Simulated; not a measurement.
## Geometry relaxation, with input and output: Nb2Si22O48 (part 1 of 2)

The run: geometry relaxation of Nb2Si22O48 (defect cell, 72 atoms in the cell). Method and program: DFT, PBEsol, PAW, plane waves.

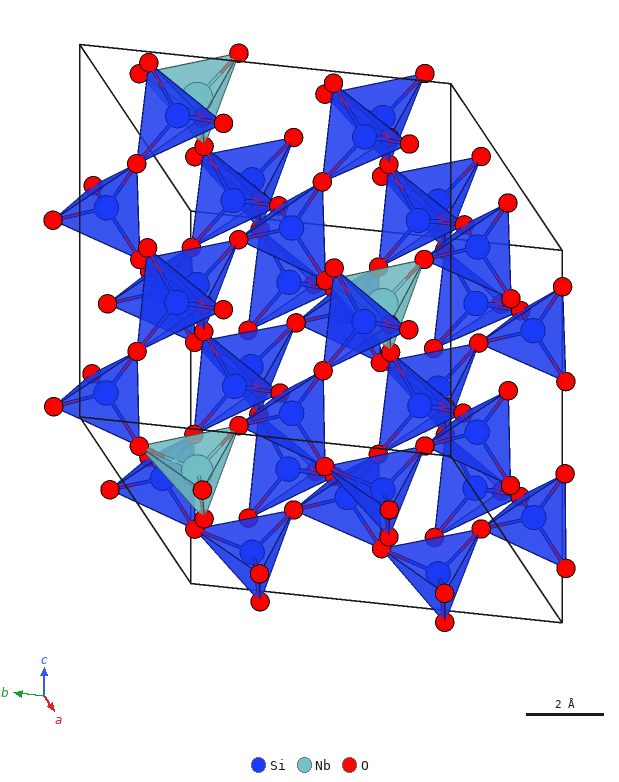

**Figure 1.** The input geometry (polyhedral view of the cell of the calculation, seen at an oblique angle; polyhedra are completed across the faces of the cell).

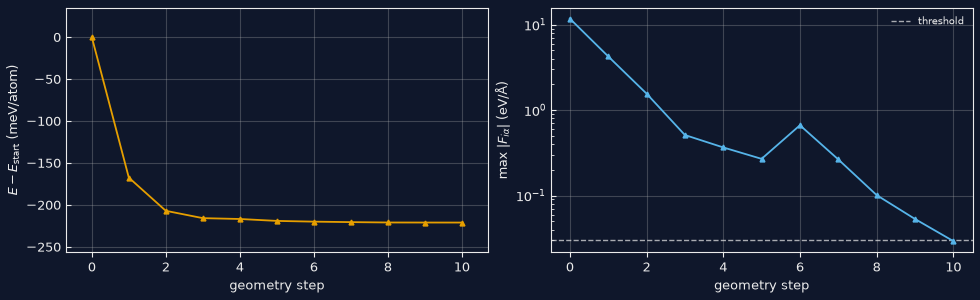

**Figure 2.** Progress of the relaxation, step by step (the first geometry is step 0 here and step 1 in the log).

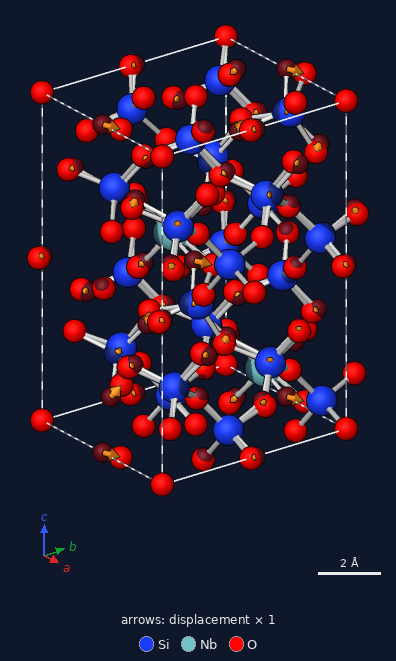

**Figure 3.** Start (faint) and end (solid) with the displacements as orange arrows, at true length (ball-and-stick view of the cell of the calculation (origin shifted), with bonded neighbours outside it, seen slightly off an axis). The atom that moves furthest is O41 (0.63 Å). By element the largest moves are O 0.63 Å, Si 0.25 Å, Nb 0.17 Å. The lattice vectors keep their values. Among the contacts that change: Nb23–O49 1.592 → 1.910 Å, Nb24–O52 1.605 → 1.912 Å, Nb24–O27 1.612 → 1.902 Å, Nb24–O44 1.629 → 1.912 Å. Among the angles that change: Si16–O44–Nb24 143.1° → 122.1°, O52–Nb24–O67 108.2° → 129.0°, O26–Nb23–O41 109.2° → 128.9°. After 10 geometry steps the energy has fallen by 221 meV per atom. The largest force component goes from 12 to 0.029 eV/Å. (Atoms are counted from 1 in the order of the input.)

The input and output of the run follow.

### Input
```yaml
crystal:
  lattice:
    - [9.901639, 0.000000, 0.000000]
    - [-4.950819, 8.575071, 0.000000]
    - [0.000000, 0.000000, 10.885880]
  atoms:
    - { symbol: Si, position: [0.232043, 0.998592, 0.168330] }
    - { symbol: Si, position: [0.231532, 0.997146, 0.665443] }
    - { symbol: Si, position: [0.233946, 0.499023, 0.167218] }
    - { symbol: Si, position: [0.239460, 0.500801, 0.667213] }
    - { symbol: Si, position: [0.733568, 0.996336, 0.163859] }
    - { symbol: Si, position: [0.734733, 0.998776, 0.665967] }
    - { symbol: Si, position: [0.736830, 0.500049, 0.166292] }
    - { symbol: Si, position: [0.738941, 0.502243, 0.666236] }
    - { symbol: Si, position: [0.997735, 0.233573, 0.336025] }
    - { symbol: Si, position: [0.998623, 0.231544, 0.832237] }
    - { symbol: Si, position: [0.997816, 0.737588, 0.333887] }
    - { symbol: Si, position: [0.997998, 0.735424, 0.835748] }
    - { symbol: Si, position: [0.496886, 0.232364, 0.333301] }
    - { symbol: Si, position: [0.502426, 0.238026, 0.832568] }
    - { symbol: Si, position: [0.501779, 0.733030, 0.334758] }
    - { symbol: Si, position: [0.499994, 0.736315, 0.832491] }
    - { symbol: Si, position: [0.261449, 0.261640, 0.998704] }
    - { symbol: Si, position: [0.265908, 0.763577, 0.499156] }
    - { symbol: Si, position: [0.763724, 0.262923, 0.998622] }
    - { symbol: Si, position: [0.768184, 0.265136, 0.498385] }
    - { symbol: Si, position: [0.761748, 0.763529, 0.002474] }
    - { symbol: Si, position: [0.765658, 0.767920, 0.502212] }
    - { symbol: Nb, position: [0.262723, 0.262793, 0.498343] }
    - { symbol: Nb, position: [0.264760, 0.762652, 0.999952] }
    - { symbol: O, position: [0.207123, 0.131979, 0.106143] }
    - { symbol: O, position: [0.208204, 0.134197, 0.607090] }
    - { symbol: O, position: [0.202855, 0.631734, 0.106146] }
    - { symbol: O, position: [0.203499, 0.632760, 0.605598] }
    - { symbol: O, position: [0.706720, 0.130200, 0.107025] }
    - { symbol: O, position: [0.708705, 0.137343, 0.606327] }
    - { symbol: O, position: [0.706259, 0.635348, 0.104531] }
    - { symbol: O, position: [0.705233, 0.628246, 0.607285] }
    - { symbol: O, position: [0.366849, 0.076780, 0.271654] }
    - { symbol: O, position: [0.361591, 0.071954, 0.775160] }
    - { symbol: O, position: [0.367996, 0.570376, 0.274093] }
    - { symbol: O, position: [0.367777, 0.574014, 0.776239] }
    - { symbol: O, position: [0.868780, 0.073898, 0.272811] }
    - { symbol: O, position: [0.869777, 0.072460, 0.772139] }
    - { symbol: O, position: [0.866348, 0.572761, 0.273185] }
    - { symbol: O, position: [0.864315, 0.571825, 0.772543] }
    - { symbol: O, position: [0.427428, 0.290483, 0.439607] }
    - { symbol: O, position: [0.422032, 0.293372, 0.941462] }
    - { symbol: O, position: [0.430043, 0.794589, 0.443441] }
    - { symbol: O, position: [0.428282, 0.793084, 0.939826] }
    - { symbol: O, position: [0.923890, 0.291622, 0.440391] }
    - { symbol: O, position: [0.929634, 0.295101, 0.938821] }
    - { symbol: O, position: [0.923993, 0.794341, 0.441582] }
    - { symbol: O, position: [0.929720, 0.792589, 0.941596] }
    - { symbol: O, position: [0.135042, 0.205036, 0.392288] }
    - { symbol: O, position: [0.133323, 0.205513, 0.893607] }
    - { symbol: O, position: [0.136454, 0.705340, 0.392866] }
    - { symbol: O, position: [0.134791, 0.709823, 0.894421] }
    - { symbol: O, position: [0.633833, 0.204078, 0.393050] }
    - { symbol: O, position: [0.635749, 0.207401, 0.894377] }
    - { symbol: O, position: [0.633971, 0.706466, 0.392309] }
    - { symbol: O, position: [0.631558, 0.704837, 0.892382] }
    - { symbol: O, position: [0.073382, 0.366027, 0.223572] }
    - { symbol: O, position: [0.070835, 0.367459, 0.729408] }
    - { symbol: O, position: [0.077720, 0.868635, 0.224381] }
    - { symbol: O, position: [0.072243, 0.867985, 0.726028] }
    - { symbol: O, position: [0.576732, 0.368364, 0.224150] }
    - { symbol: O, position: [0.571840, 0.366098, 0.725167] }
    - { symbol: O, position: [0.572984, 0.863962, 0.223521] }
    - { symbol: O, position: [0.576439, 0.871793, 0.726302] }
    - { symbol: O, position: [0.294376, 0.427516, 0.058703] }
    - { symbol: O, position: [0.292890, 0.425532, 0.557647] }
    - { symbol: O, position: [0.291529, 0.926715, 0.059597] }
    - { symbol: O, position: [0.291936, 0.925343, 0.561185] }
    - { symbol: O, position: [0.791268, 0.423859, 0.060966] }
    - { symbol: O, position: [0.796286, 0.428500, 0.562583] }
    - { symbol: O, position: [0.793203, 0.927613, 0.061294] }
    - { symbol: O, position: [0.788479, 0.926477, 0.560883] }
  symmetry: { detect: false }
kpoints:
  mp_grid: { grid: [1, 1, 1], shift: [0.25, 0.25, 0.25] }
hamiltonian:
  xc: pbesol
scf:
  occupations: { method: fermi_dirac, width: 0.01 }
relax:
  f_tol: 0.03
  max_steps: 80
  escape_saddle: false
  adjacent_minimum: "off"
output:
  forces: true
  eigenvalues: true
  populations: true
  write_density: true
  write_potential: true
  elf: true
  volumetric_format: npy
```

Launch command:
```bash
dft run in.yaml --threads 8 --pin off --max-ram 15200MiB --runs-dir r --events-out ev --progress --plain
```

### Output
```
Pseudopotentials: kind: paw
Functional definition: PBEsol
  exchange = pbesol_x
  correlation = pbesol_c
Crystal: 72 atoms, lattice volume = 924.290 Å³
Basis set: ecut = 420 eV, 18049 PW (Γ), exchange–correlation on 144×144×150 points (8 copies of the dense FFT grid, shifted against one another)
Bands: 273, of which v1, the nominal top of the filled ones, is band 201 counted from 1 (200 counted from 0)
Symmetry: 1 space group operations
k-points: 1
Non-local potential: Si, projectors of the file, l = 0: 2, l = 1: 2, l = 2: 2
Non-local potential: Nb, projectors of the file, l = 0: 3, l = 1: 2, l = 2: 2, l = 3: 1
Non-local potential: O, projectors of the file, l = 0: 2, l = 1: 2, l = 2: 1
PAW form: soft (Blöchl's): semilocal exchange-correlation on the pseudo side does not see the compensation charge
PAW frozen core: Si, regenerated for the run's functional, and the local potential with it (the file was generated under x = pbe(κ = 0.804, μ = 0.2195149727645171), c = pbe(β = 0.06672455060314922))
PAW frozen core: Nb, regenerated for the run's functional, and the local potential with it (the file was generated under x = pbe(κ = 0.804, μ = 0.2195149727645171), c = pbe(β = 0.06672455060314922))
PAW frozen core: O, regenerated for the run's functional, and the local potential with it (the file was generated under x = pbe(κ = 0.804, μ = 0.2195149727645171), c = pbe(β = 0.06672455060314922))
PAW one-centre angular grid: Si, 110 points (default); XC on 64 Gauss nodes
PAW one-centre angular grid: Nb, 590 points (default); XC on 64 Gauss nodes
PAW one-centre angular grid: O, 110 points (default); XC on 64 Gauss nodes
Initial density: superposition of atomic densities (neutral atoms: chi_scale 0, normalization atom), corrected by the library's trained network
Initial wavefunctions: pseudopotential atomic-orbital guess
Functional: x = pbesol(κ = 0.804, μ = 0.12345679012345678), c = pbesol(β = 0.046)
SCF iter   1: F=—  HF=-49645.135458 eV  |F-HF|=—  |Δ(HF+E_count)|=         —  Δρ=1.87e-2  dr2=5.26e0  ethr=1.77e-3  ⟨swp⟩=6.0  Hψ=1297  notcnv=0  defer=30
preconditioner: auto → LDOS  [insulator: Δε(μ)=0.071 eV  Ē_g=16.104 eV  σ=0.010 eV  W_gap=0.94  n_scr=212 (ndim 8)  ℏωp=24.0 eV  f_vac=0.120  D(μ)=10.83/eV (n_scr^D=52)  ε∞_Penn≈3.2  β→1.0]
SCF iter   2: F=—  HF=-49645.232968 eV  |F-HF|=—  |Δ(HF+E_count)|=   9.75e-2  Δρ=1.88e-2  dr2=2.37e0  ethr=1.31e-3  ⟨swp⟩=2.0  Hψ=486  notcnv=0  defer=65
preconditioner: auto → Resta (q_TF=auto, 2.375 Å⁻¹)  ε∞=3.2  [insulator: Δε(μ)=0.250 eV  Ē_g=15.638 eV  σ=0.010 eV  W_gap=1.00  n_scr=212 (ndim 8)  ℏωp=23.3 eV  f_vac=0.106  D(μ)=0.00/eV (n_scr^D=0)  ε∞_Penn≈3.2  β→0.5]
SCF iter   3: F=—  HF=-49644.636968 eV  |F-HF|=—  |Δ(HF+E_count)|=   5.96e-1  Δρ=5.84e-3  dr2=7.88e-1  ethr=5.91e-4  ⟨swp⟩=3.0  Hψ=403  notcnv=0  defer=65
SCF iter   4: F=—  HF=-49644.557640 eV  |F-HF|=—  |Δ(HF+E_count)|=   7.93e-2  Δρ=3.38e-3  dr2=1.58e-1  ethr=1.96e-4  ⟨swp⟩=2.0  Hψ=318  notcnv=0  defer=65
SCF iter   5: F=—  HF=-49644.539626 eV  |F-HF|=—  |Δ(HF+E_count)|=   1.80e-2  Δρ=2.08e-3  dr2=6.76e-2  ethr=3.93e-5  ⟨swp⟩=3.0  Hψ=412  notcnv=0  defer=65
SCF iter   6: F=—  HF=-49644.593864 eV  |F-HF|=—  |Δ(HF+E_count)|=   5.42e-2  Δρ=8.72e-3  dr2=1.78e0  ethr=1.68e-5  ⟨swp⟩=3.0  Hψ=424  notcnv=0  defer=65  recentre
SCF iter   7: F=—  HF=-49644.539554 eV  |F-HF|=—  |Δ(HF+E_count)|=   5.43e-2  Δρ=7.62e-4  dr2=1.11e-2  ethr=1.68e-5  ⟨swp⟩=3.0  Hψ=421  notcnv=0  defer=65
SCF iter   8: F=—  HF=-49644.538907 eV  |F-HF|=—  |Δ(HF+E_count)|=   6.47e-4  Δρ=6.92e-4  dr2=1.08e-2  ethr=2.76e-6  ⟨swp⟩=1.0  Hψ=273  notcnv=0  defer=65
SCF iter   9: F=—  HF=-49644.538209 eV  |F-HF|=—  |Δ(HF+E_count)|=   6.98e-4  Δρ=4.14e-4  dr2=3.91e-3  ethr=2.69e-6  ⟨swp⟩=2.0  Hψ=216  notcnv=0  defer=65
SCF iter  10: F=—  HF=-49644.537912 eV  |F-HF|=—  |Δ(HF+E_count)|=   2.97e-4  Δρ=2.38e-4  dr2=1.27e-3  ethr=9.74e-7  ⟨swp⟩=2.0  Hψ=209  notcnv=0  defer=65
SCF iter  11: F=—  HF=-49644.537800 eV  |F-HF|=—  |Δ(HF+E_count)|=   1.12e-4  Δρ=1.18e-4  dr2=2.94e-4  ethr=3.16e-7  ⟨swp⟩=2.0  Hψ=209  notcnv=0  defer=65
SCF iter  12: F=-49644.537754 eV  HF=-49644.537769 eV  |F-HF|=1.47e-5  |Δ(HF+E_count)|=   3.18e-5  Δρ=3.11e-5  dr2=1.76e-5  ethr=5.60e-9  ⟨swp⟩=20.0  Hψ=2818  notcnv=0
SCF 1 converged in 12 iterations: F = -49644.537754 eV  dr2 = 1.76e-5
  greatest PAW one-centre occupation: 0.999 electrons in one spin orbital (limit 2), on the Nb atom at site 22 (counted from 0), in its partial waves of l = 0
relax step   1: F+E_penalty+E_count = -49644.53775383 eV  Δ(F+E_penalty+E_count) = +0.000e0 eV  max|allowed force component| = 1.180e1 eV/Å  Δτ_max = 0.0000 Å  (12 SCF iters, dr2 threshold 2.25e-5 eV, accepted)
Initial density: handed on by an earlier stage of this run
Initial wavefunctions: those handed on with the density
iter 1 solved again at ethr=1.10e-3 eV; its pass at ethr=3.10e-3 eV (dr2=4.44e0 eV) is discarded
SCF iter   1: F=—  HF=-49657.516060 eV  |F-HF|=—  |Δ(HF+E_count)|=         —  Δρ=2.26e-2  dr2=4.43e0  ethr=1.10e-3  ⟨swp⟩=1.0  Hψ=1218  notcnv=0  defer=59
preconditioner: auto → LDOS  [metal: Δε(μ)=0.021 eV  Ē_g=16.136 eV  σ=0.010 eV  W_gap=0.48  n_scr=212 (ndim 8)  ℏωp=24.0 eV  f_vac=0.099  D(μ)=77.43/eV (n_scr^D=900)  β→1.0]
SCF iter   2: F=—  HF=-49657.354371 eV  |F-HF|=—  |Δ(HF+E_count)|=   1.62e-1  Δρ=2.44e-2  dr2=7.35e0  ethr=1.10e-3  ⟨swp⟩=4.0  Hψ=421  notcnv=0  defer=59
SCF iter   3: F=—  HF=-49657.149312 eV  |F-HF|=—  |Δ(HF+E_count)|=   2.05e-1  Δρ=2.20e-2  dr2=9.96e0  ethr=1.10e-3  ⟨swp⟩=2.0  Hψ=522  notcnv=0  defer=65
SCF iter   4: F=—  HF=-49658.047913 eV  |F-HF|=—  |Δ(HF+E_count)|=   8.99e-1  Δρ=2.18e-2  dr2=1.03e1  ethr=1.10e-3  ⟨swp⟩=9.0  Hψ=428  notcnv=0  defer=65
SCF iter   5: F=—  HF=-49657.344897 eV  |F-HF|=—  |Δ(HF+E_count)|=   7.03e-1  Δρ=1.66e-2  dr2=6.15e0  ethr=1.10e-3  ⟨swp⟩=3.0  Hψ=320  notcnv=0  defer=65
relax step   2: F+E_penalty+E_count = -49656.59266881 eV  Δ(F+E_penalty+E_count) = -1.205e1 eV  max|allowed force component| = 4.263e0 eV/Å  Δτ_max = 0.1929 Å  (24 SCF iters, dr2 threshold 1.00e-4 eV, accepted)
preconditioner: auto → LDOS  [metal: Δε(μ)=0.008 eV  Ē_g=16.036 eV  σ=0.010 eV  W_gap=0.21  n_scr=212 (ndim 8)  ℏωp=24.0 eV  f_vac=0.111  D(μ)=95.69/eV (n_scr^D=1262)  β→1.0]
relax step   3: F+E_penalty+E_count = -49659.44074428 eV  Δ(F+E_penalty+E_count) = -2.848e0 eV  max|allowed force component| = 1.563e0 eV/Å  Δτ_max = 0.2000 Å  (29 SCF iters, dr2 threshold 1.00e-4 eV, accepted)
preconditioner: auto → LDOS  [insulator: Δε(μ)=0.035 eV  Ē_g=15.913 eV  σ=0.010 eV  W_gap=0.71  n_scr=212 (ndim 8)  ℏωp=24.0 eV  f_vac=0.110  D(μ)=49.66/eV (n_scr^D=454)  ε∞_Penn≈3.3  β→1.0]
relax step   4: F+E_penalty+E_count = -49660.07071944 eV  Δ(F+E_penalty+E_count) = -6.300e-1 eV  max|allowed force component| = 5.119e-1 eV/Å  Δτ_max = 0.2000 Å  (27 SCF iters, dr2 threshold 1.00e-4 eV, accepted)
preconditioner: auto → LDOS  [insulator: Δε(μ)=0.043 eV  Ē_g=15.896 eV  σ=0.010 eV  W_gap=0.79  n_scr=212 (ndim 8)  ℏωp=24.0 eV  f_vac=0.106  D(μ)=37.22/eV (n_scr^D=302)  ε∞_Penn≈3.3  β→1.0]
relax step   5: F+E_penalty+E_count = -49660.14273549 eV  Δ(F+E_penalty+E_count) = -7.202e-2 eV  max|allowed force component| = 3.663e-1 eV/Å  Δτ_max = 0.2000 Å  (35 SCF iters, dr2 threshold 2.81e-5 eV, accepted)
preconditioner: auto → LDOS  [insulator: Δε(μ)=0.085 eV  Ē_g=15.899 eV  σ=0.010 eV  W_gap=0.97  n_scr=212 (ndim 8)  ℏωp=24.0 eV  f_vac=0.105  D(μ)=5.65/eV (n_scr^D=20)  ε∞_Penn≈3.3  β→1.0]
preconditioner: auto → Resta (q_TF=auto, 2.375 Å⁻¹)  ε∞=3.3  [insulator: Δε(μ)=0.256 eV  Ē_g=15.872 eV  σ=0.010 eV  W_gap=1.00  n_scr=212 (ndim 8)  ℏωp=24.0 eV  f_vac=0.104  D(μ)=0.00/eV (n_scr^D=0)  ε∞_Penn≈3.3  β→0.5]
relax step   6: F+E_penalty+E_count = -49660.30739794 eV  Δ(F+E_penalty+E_count) = -1.647e-1 eV  max|allowed force component| = 2.691e-1 eV/Å  Δτ_max = 0.2000 Å  (18 SCF iters, dr2 threshold 1.44e-5 eV, accepted)
preconditioner: auto → LDOS  [insulator: Δε(μ)=0.084 eV  Ē_g=15.878 eV  σ=0.010 eV  W_gap=0.97  n_scr=212 (ndim 8)  ℏωp=24.0 eV  f_vac=0.103  D(μ)=5.83/eV (n_scr^D=20)  ε∞_Penn≈3.3  β→1.0]
preconditioner: auto → Resta (q_TF=auto, 2.375 Å⁻¹)  ε∞=3.3  [insulator: Δε(μ)=0.438 eV  Ē_g=15.876 eV  σ=0.010 eV  W_gap=1.00  n_scr=212 (ndim 8)  ℏωp=24.0 eV  f_vac=0.103  D(μ)=0.00/eV (n_scr^D=0)  ε∞_Penn≈3.3  β→0.5]
relax step   7: F+E_penalty+E_count = -49660.37056750 eV  Δ(F+E_penalty+E_count) = -6.317e-2 eV  max|allowed force component| = 6.658e-1 eV/Å  Δτ_max = 0.1964 Å  (13 SCF iters, dr2 threshold 3.71e-5 eV, accepted)
preconditioner: auto → LDOS  [insulator: Δε(μ)=0.027 eV  Ē_g=15.896 eV  σ=0.010 eV  W_gap=0.59  n_scr=212 (ndim 8)  ℏωp=24.0 eV  f_vac=0.103  D(μ)=65.67/eV (n_scr^D=732)  ε∞_Penn≈3.3  β→1.0]
relax step   8: F+E_penalty+E_count = -49660.41146448 eV  Δ(F+E_penalty+E_count) = -4.090e-2 eV  max|allowed force component| = 2.649e-1 eV/Å  Δτ_max = 0.0801 Å  (16 SCF iters, dr2 threshold 1.00e-4 eV, accepted)
eigensolver tolerance schedule calibrated: the retry pair's looser diagonalisation under-reported the residual by θ = 0.15 (0.23/decade); ethr = c·dr2/N_el runs at the constant in force after the calibration composes with the one it found (an armed cap, an earlier calibration), c = 1.9e-2
preconditioner: auto → LDOS  [insulator: Δε(μ)=0.040 eV  Ē_g=15.909 eV  σ=0.010 eV  W_gap=0.76  n_scr=212 (ndim 8)  ℏωp=24.0 eV  f_vac=0.103  D(μ)=42.74/eV (n_scr^D=388)  ε∞_Penn≈3.3  β→1.0]
relax step   9: F+E_penalty+E_count = -49660.44260815 eV  Δ(F+E_penalty+E_count) = -3.114e-2 eV  max|allowed force component| = 1.013e-1 eV/Å  Δτ_max = 0.1062 Å  (19 SCF iters, dr2 threshold 1.11e-5 eV, accepted)
preconditioner: auto → LDOS  [metal: Δε(μ)=0.018 eV  Ē_g=15.897 eV  σ=0.010 eV  W_gap=0.43  n_scr=212 (ndim 8)  ℏωp=24.0 eV  f_vac=0.103  D(μ)=81.53/eV (n_scr^D=1008)  β→1.0]
```

Run time: a run of the PBEsol relaxation behind this (72 atoms in its input) needed 10 s of wall time on one NVIDIA GB200 GPU, with 8 threads of Arm Neoverse V2. The host was shared, and the program was a development build.
